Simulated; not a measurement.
# Bands of blue phosphorene monolayer along high-symmetry lines in an electric field

Blue phosphorene monolayer, with a = 3.254 Å in the plane. Computed with PBE (a plane-wave cutoff of 420 eV and 18 × 18 × 1 k-points). The field stands at right angles to the layer. Each panel has its zero at its own valence-band top.

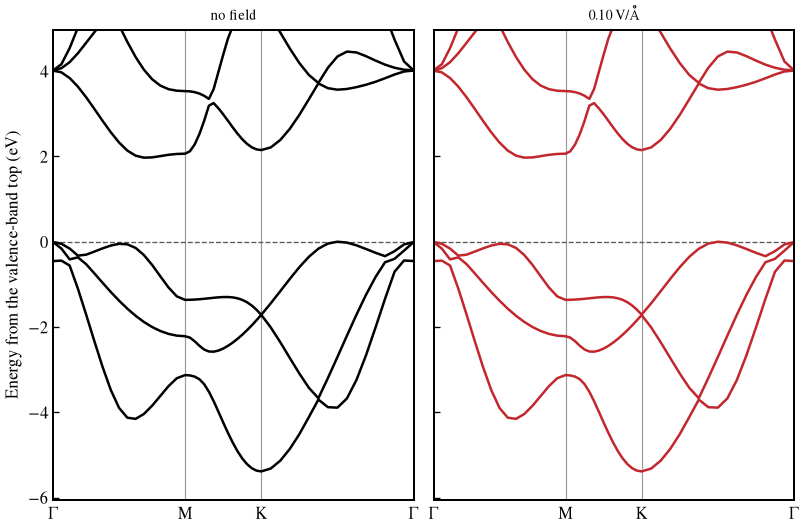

| field | gap on the path (eV) | smallest vertical gap (eV) | valence top | conduction bottom |
| --- | --- | --- | --- | --- |
| no field | 1.97 | 2.16 | between Γ and K (about 50 % of the way from Γ) | between M and Γ (about 31 % of the way from M) |
| 0.10 V/Å | 1.97 | 2.16 | between Γ and K (about 50 % of the way from Γ) | between M and Γ (about 31 % of the way from M) |

The gap on this path changes by less than 0.01 eV. Gaps from PBE tend to fall short of measured ones, often by a third or more.

What the underlying runs cost (PBE-D3(BJ), P, 2 atoms, k-mesh 18×18×1, cutoff 420 eV), all on 2 threads of Arm Neoverse V2, shared host:

| run | wall time |
| --- | --- |
| SCF, bands and DOS | 4.7 s |
| SCF and bands | 4.8 s |
